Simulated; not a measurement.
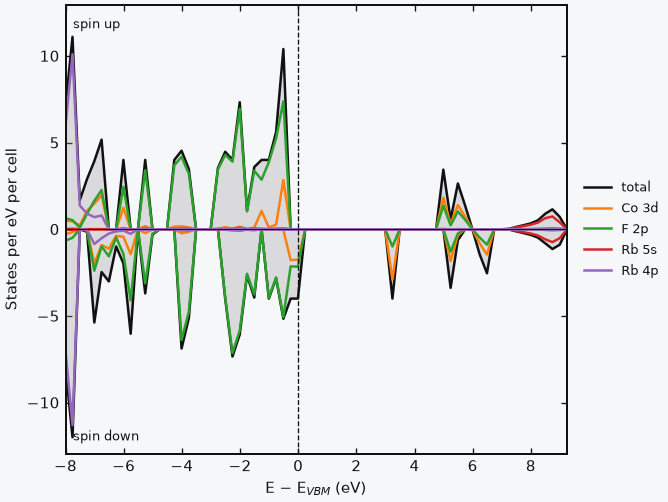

Density of states. Energies are counted from the top of the valence band. The partial curves are projected on Löwdin-orthogonalised atomic shells. Spin-down states are drawn negative.

System: Rb$_{2}$CoF$_{6}$, space group P1 (No. 1), 9 atoms in the cell, a distorted cell.

```cif
data_structure
_symmetry_space_group_name_H-M 'P1'
_symmetry_Int_Tables_number 1
_cell_length_a 5.9147
_cell_length_b 5.9396
_cell_length_c 5.9431
_cell_angle_alpha 119.865
_cell_angle_beta 90.158
_cell_angle_gamma 119.690
_cell_volume 148.42
loop_
_atom_site_label
_atom_site_type_symbol
_atom_site_symmetry_multiplicity
_atom_site_Wyckoff_symbol
_atom_site_fract_x
_atom_site_fract_y
_atom_site_fract_z
_atom_site_occupancy
F1 F 1 a 0.17197 0.97313 0.16661 1
F2 F 1 a 0.81654 0.00862 0.17866 1
F3 F 1 a 0.80032 0.97722 0.77116 1
F4 F 1 a 0.19877 0.02341 0.80864 1
F5 F 1 a 0.79872 0.61765 0.81819 1
F6 F 1 a 0.18556 0.37313 0.19741 1
Rb1 Rb 1 a 0.73725 0.49987 0.25857 1
Rb2 Rb 1 a 0.27236 0.49595 0.76223 1
Co1 Co 1 a 0.01296 0.00409 0.01290 1
```

Level of theory: DFT with r2SCAN, PAW plane waves, Ueff = 4.66 eV on Co d; intersite V = 0.37 eV between Co d and F p, spin-polarised, 4×4×4 k mesh, 500 eV cutoff.

Q: Metal or insulator, going by the density of states?

A: There is a gap; over the k points computed it is 3.24 eV.

Q: Which states form the band edges?

A: By projected weight, the top eV of the valence band is F 2p (80 %) and Co 3d (20 %); the bottom eV of the conduction band is Co 3d (75 %) and F 2p (25 %). The gap is of charge-transfer type, from anion p to metal d states.

Q: How wide is the upper valence band?

A: The upper group of valence states starts about 2.8 eV under the valence-band top, with a gap beneath it; it holds about 23 electrons a cell.

Q: What do the unequal spin channels mean for the moment?

A: The two spin channels differ: the cell has a net moment of 1.0 μB, with spin up in the majority.

Gaps of Fe, Co and Ni magnets come out somewhat low on these PAW datasets. The cell is at 31 GPa in this functional.

Cost: the run behind this (9 atoms in its input) needed 2.3 min on 2 threads (processor not recorded). The program was a development build.
